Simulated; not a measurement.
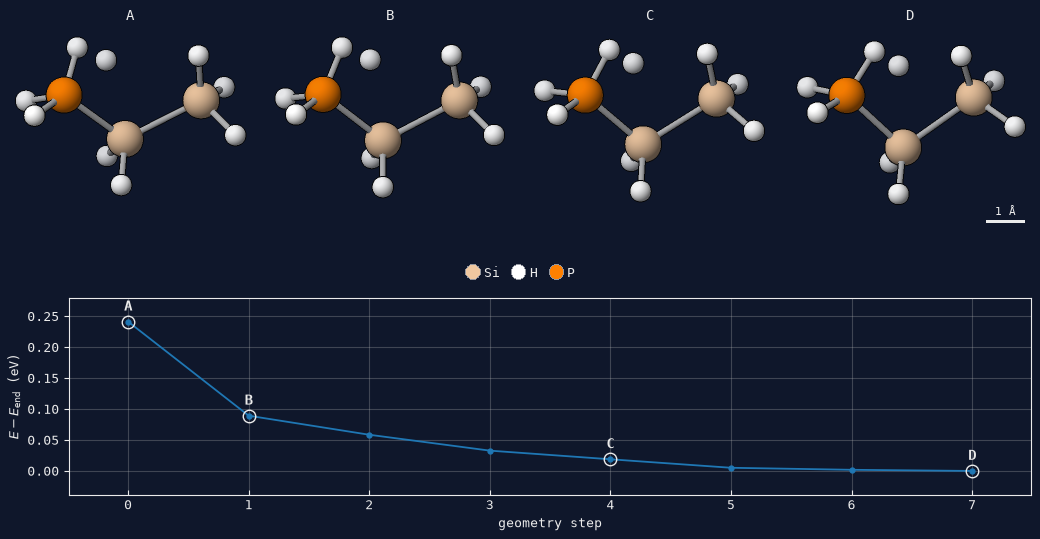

Frames of a constrained relaxation of Si₂PH₉, marked on the history of the run. Style: ball-and-stick. Shown face on.

The reaction that was planned forms Si1–P7, H2–H6 and breaks Si1–H2, H6–P7 (atoms numbered from 1 in input order).

Theory: RKS PBE0-D4/def2-SVP.

Input file:
```yaml
crystal:
  periodic: [false, false, false]
  atoms:
    - {symbol: Si, position_ang: [-0.462100, -0.297800, -0.748500]}
    - {symbol: H, position_ang: [1.691300, 0.228400, -0.163500]}
    - {symbol: H, position_ang: [0.078800, -0.607300, -2.073000]}
    - {symbol: H, position_ang: [-1.901700, -0.074100, -1.049200]}
    - {symbol: Si, position_ang: [-0.189500, -1.678600, 1.084100]}
    - {symbol: H, position_ang: [1.327300, 1.538100, 0.400800]}
    - {symbol: P, position_ang: [0.089200, 1.819000, -0.231700]}
    - {symbol: H, position_ang: [0.222700, -0.963800, 2.292800]}
    - {symbol: H, position_ang: [-1.467900, -2.334000, 1.381000]}
    - {symbol: H, position_ang: [0.773300, -2.745000, 0.818100]}
    - {symbol: H, position_ang: [-0.864000, 2.894000, -0.311500]}
    - {symbol: H, position_ang: [0.702500, 2.221100, -1.399400]}
basis:
  gaussian: {orbitals: def2-SVP}
hamiltonian: {xc: pbe0, dispersion: d4}
relax: {f_tol: 0.04, max_steps: 150, escape_saddle: false, constraints: [{distance: [0, 6]}, {distance: [1, 5]}, {distance: [0, 1]}, {distance: [5, 6]}]}
```

Run as
```bash
dft run in.yaml --threads 4 --pin off --events-out ev --progress --plain --max-ram 9574MiB
```

**What happens along the run?**

The energy falls by 0.241 eV in 7 geometry steps. The largest force component left free by the constraints goes from 0.81 to 0.027 eV/Å. The atom that moves furthest after the best rigid fit is H6 (0.50 Å). By element the largest moves are H 0.50 Å, Si 0.24 Å, P 0.10 Å. Among the contacts that change: Si5–H9 1.467 → 1.510 Å, P7–H12 1.379 → 1.413 Å, Si5–H8 1.463 → 1.496 Å, Si1–H3 1.464 → 1.490 Å. Among the angles between lasting bonds that change: Si5–Si1–P7 110.6° → 98.8°, Si1–P7–H12 100.9° → 110.1°, H4–Si1–Si5 111.4° → 119.5°. From step 0 to 1: H8 moves most (0.19 Å), energy −0.152 eV. From step 1 to 4: H atoms move most (0.21 Å), energy −0.070 eV. From step 4 to 7: H8 moves most (0.18 Å), energy −0.019 eV.

Time and hardware: the PBE0-D4/def2-SVP run behind this (12 atoms in its input) took 14 s of wall time on 4 threads of Intel Xeon Platinum 8259CL. The host was shared with other jobs. The program was a development build.
